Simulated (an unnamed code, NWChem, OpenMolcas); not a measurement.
# CH6AlNO (SMILES [CH3][Al]([NH2])[OH]): methods side by side

The species is CH6AlNO (10 atoms), meant as a singlet with charge 0. As SMILES, `[CH3][Al]([NH2])[OH]`. The coordinates come from a PBE0-D4/def2-TZVP relaxation. This is one conformer, not always the lowest.

```xyz
10

C    -1.2563    1.0594   -0.0799
Al    0.3601   -0.0118   -0.1539
N     0.4975   -1.5534    0.7068
O     1.6658    0.5715   -1.0744
H    -1.6278    1.2769   -1.0853
H    -1.0647    2.0236    0.3999
H    -2.0580    0.5656    0.4747
H    -0.2398   -1.9508    1.2658
H     1.3013   -2.1590    0.7195
H     2.5049    0.1267   -1.1701
```

Each level gives the energy change with the C1–H5 bond stretched from 1.094 to 1.969 Å (eV). The values are calculated.

```json
{"level": "HF/6-31G* (spherical functions) (restricted)", "kind": "Hartree–Fock", "program": "NWChem", "value (eV)": "3.83"}
{"level": "BLYP/6-31G* (spherical functions) (restricted)", "kind": "GGA", "program": "OpenMolcas", "value (eV)": "3.10"}
{"level": "revPBE/6-31G* (spherical functions) (restricted)", "kind": "GGA", "program": "unnamed code", "value (eV)": "3.17", "CPU time (all runs)": "5 s"}
{"level": "HSE06/6-31G* (spherical functions) (restricted)", "kind": "range-separated hybrid", "program": "unnamed code", "value (eV)": "3.48", "CPU time (all runs)": "7 s"}
{"level": "wB97X/6-31G* (spherical functions) (restricted)", "kind": "range-separated hybrid", "program": "unnamed code", "value (eV)": "3.61", "CPU time (all runs)": "23 s"}
{"level": "PBE-QIDH/6-31G* (spherical functions) (restricted)", "kind": "double hybrid", "program": "unnamed code", "value (eV)": "3.64", "CPU time (all runs)": "8.8 s"}
{"level": "RPA@PBE/6-31G* (spherical functions) (restricted)", "kind": "RPA", "program": "unnamed code", "value (eV)": "3.12", "CPU time (all runs)": "9.2 s"}
{"level": "BCCD(T)/6-31G* (spherical functions) (restricted)", "kind": "coupled cluster or CI", "program": "unnamed code", "value (eV)": "3.09", "CPU time (all runs)": "13 s"}
```

The first shape isn't each level's own minimum. The values span 3.09 to 3.83 eV. In so small a basis fixed costs decide the times, and correlated methods can beat functionals. CPU times are rough (shared hosts, several kinds of processor).

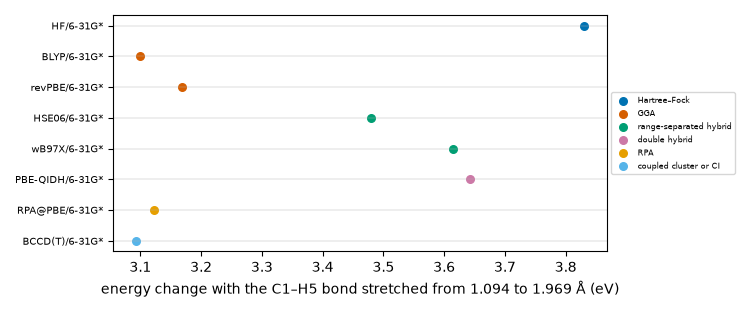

The values of the table, level by level.

Hardware for the timed runs behind this: one thread of AMD EPYC 9R45 (Zen 5). The machines were shared with other jobs. The unnamed code was a development build.
